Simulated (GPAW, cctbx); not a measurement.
# Where the spherical-atom model fails for CaSe

CaSe (space group Fm3̄m, No. 225), with a = 5.969 Å. X-ray intensities were simulated from a PBE density from GPAW (a 450 eV cutoff and 6 × 6 × 6 k-points), with known thermal motion and noise (60,000 counts for the strongest reflection, and 0.5 % on top), and then refined in cctbx with spherical atoms, as is usual. The goodness of fit tells how far the misfit exceeds the noise, for three ranges of the data; d is the spacing of the reflecting planes.

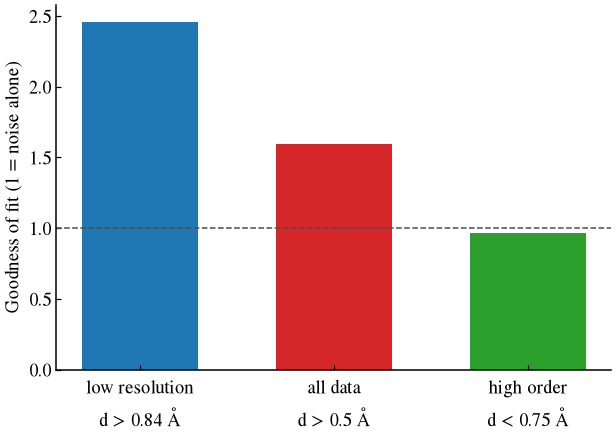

With the low-resolution data alone the goodness of fit is 2.5, with the high-order data 1.0. Electrons moved by bonding scatter mostly to low angles, and spherical atoms can't follow them there. In all three fits the displacement parameters stay within 5 % or three standard uncertainties of the true ones.

| data | unique reflections | goodness of fit | R1 (%) |
| --- | --- | --- | --- |
| low resolution | 19 | 2.46 | 0.19 |
| all data | 69 | 1.59 | 0.23 |
| high order | 44 | 0.96 | 0.21 |

Measured cost of the runs behind these results (CaSe), on shared hosts:

| program | run | level | atoms | k-mesh | cutoff | hardware | runs | wall time |
| --- | --- | --- | --- | --- | --- | --- | --- | --- |
| GPAW | SCF and density | PBE | 2 | 6×6×6 | 450 eV | 4 MPI ranks of Intel Xeon Platinum 8488C (Sapphire Rapids) | 1 | 4.7 s |
| cctbx | simulated reflections | – | – | – | – | 1 thread of Intel Xeon Platinum 8488C (Sapphire Rapids) | 1 | 0.22 s |
| cctbx | refinement | – | – | – | – | 1 thread of Intel Xeon Platinum 8488C (Sapphire Rapids) | 3 | 0.33 to 0.38 s each |

Each time is that of one step. Some steps read the files of earlier runs, which need not all be listed here.
